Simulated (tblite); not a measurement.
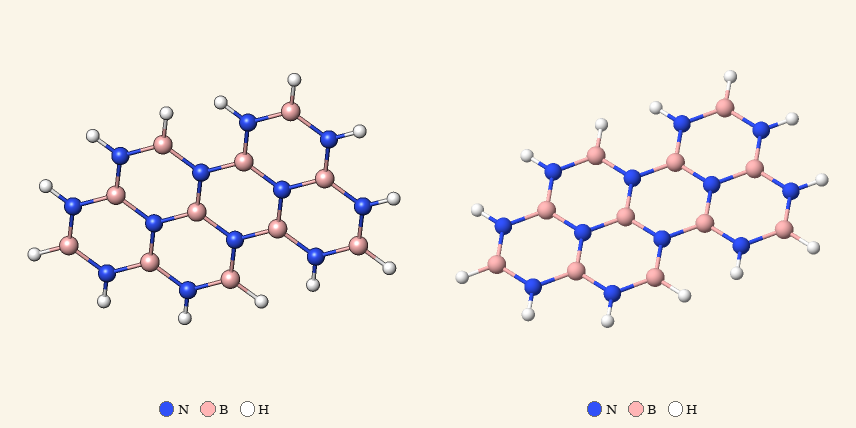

Two views of one molecule.

Geometry: a distorted geometry made from a computed force field structure, not a minimum.

What does the picture show?

The molecule is B11H13N12. Its SMILES string is `B1NB2NBN3B4NBNB5NBNB(N6BNB(N1)N2B36)N54`. Independent rings (smallest set): 6 of 6 members. Among its groups: B–H bond. All atoms lie on one plane.

Run time: the GFN2-xTB geometry optimisation behind this (36 atoms in its input) took 0.75 s of wall time on one thread of Arm Neoverse N1, with a peak memory of 0.16 GiB. The host was shared with other jobs.
